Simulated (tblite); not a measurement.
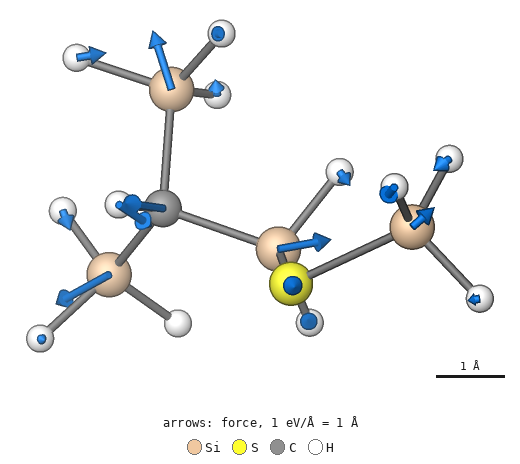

Starting geometry of CH12SSi4 with the computed forces as blue arrows. The picture is a ball-and-stick view, seen from a free direction.

Method: tblite, GFN2-xTB geometry optimisation, gas phase. 

What follows when this structure is relaxed?

Answer. It isn't relaxed: the largest force vector, on the C atom, is 1.51 eV/Å. The final displacements have little in common with the starting forces (cosine between the two patterns 0.12). The energy falls by 10.6 kcal/mol in 197 geometry steps. The largest move after the best rigid fit is that of an H atom, 1.60 Å. Largest moves by element: H 1.60 Å, S 1.52 Å, Si 0.32 Å, C 0.09 Å. Some distances before and after: C–Si 1.869 → 1.911 Å, C–H 1.125 → 1.094 Å, S–Si 2.166 → 2.136 Å, H–Si 1.479 → 1.451 Å. Bond angles that change, for instance: Si–S–Si 111.8° → 103.0°, S–Si–H 111.9° → 103.2°, C–Si–H 106.1° → 112.7°. Among other motions, groups turn about C–Si by about 60°, S–Si by about 45°, C–Si by about 40°.

The GFN2-xTB geometry optimisation behind this (18 atoms in its input) took 2.1 s on one thread of Arm Neoverse V1, with a peak memory of 0.18 GiB. The host was shared with other jobs.
